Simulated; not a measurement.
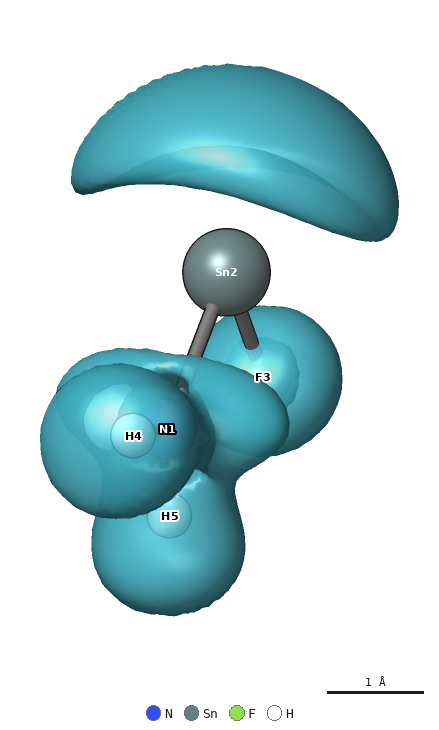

Figure 1: FH2NSn. Isosurface of the electron localisation function at 0.75 (cyan), seen at an oblique angle. Core shells and regions of very low density are left out.

Core potentials replace the inner electrons of Sn.

The calculation used RKS LDA/def2-SVP.

```xyz
5

N    -0.3107    0.5020   -0.3802
Sn    0.3766   -0.0324    1.4392
F     0.9612   -1.7583    0.7177
H    -0.7660    1.3771   -0.6594
H    -0.2113   -0.1620   -1.1588
```

Question: What do the ELF domains correspond to?

Answer: At this value the surface marks out one lobe on Sn, pointing away from the bonds (lone pairs), one region wrapped around F (its valence shell) and one joined region spread over several atoms (H, N), in which their bonds and any lone pairs are merged.

Values along some short contacts:
Sn–F (1.96 Å): the ELF peaks at about 0.80 in the valence shell of F, 0.5 Å from its nucleus, and drops to about 0.10 between the two atoms. Sn–N (2.02 Å): the ELF peaks at about 0.85 in the valence shell of N, 0.6 Å from its nucleus, and drops to about 0.15 between the two atoms.

Run time: the LDA/def2-SVP relaxation behind this (5 atoms in its input) took 9.3 s (wall time) on one thread of Intel Xeon 6975P-C (Granite Rapids). Launch command: `dft run input.yaml --threads 1 --pin off --max-ram 2048MiB --backend cpu --events-out ev --progress --plain --runs-dir out`. The host was shared, and the program was a development build.
